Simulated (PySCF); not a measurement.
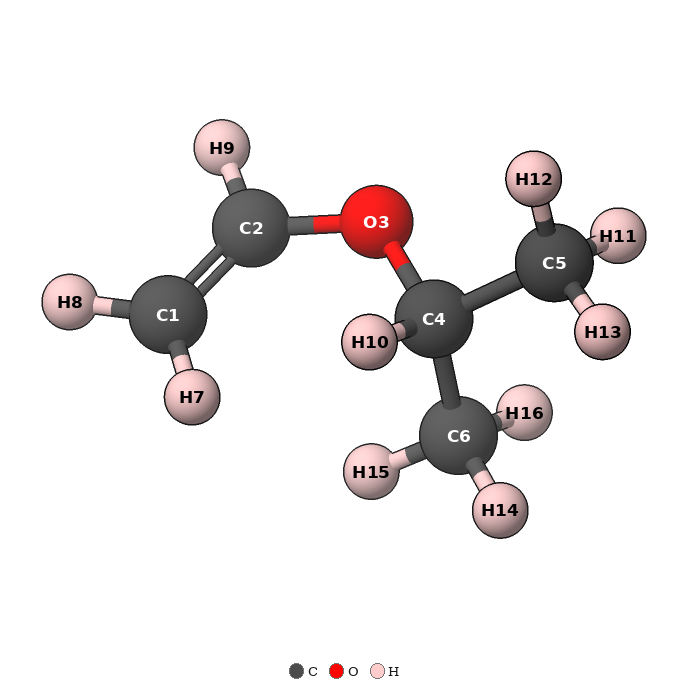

The geometry was computed by an optimisation with PBE0-D3(BJ)/def2-TZVP. No frequency run is at hand to confirm it as a minimum. Method: GIAO ωB97X-D/pcSseg-2 NMR shielding, non-relativistic, gas phase (PySCF 2.14.0), and the same with a continuum solvent (IEF-PCM, Bondi radii x 1.2, gas-phase geometry).

How do dipole (D), HOMO–LUMO gap (eV), σ(H7) (ppm), σ(H14) (ppm), σ(H13) (ppm) change in chloroform (ε = 4.7)?

```
    medium  dipole (D)  HOMO–LUMO gap (eV)  σ(H7) (ppm)  σ(H14) (ppm)  σ(H13) (ppm)
 gas phase        1.09               10.79        27.52         30.81         30.61
chloroform        1.36               10.95        27.35         30.65         30.47
```

Time and hardware: of two timed runs behind this (wB97X-D/pcSseg-2 NMR shielding; inputs of 16 atoms), the shorter took 75 s of wall time and the longer 76 s, on one thread of Arm Neoverse V1. The hosts were shared with other jobs.
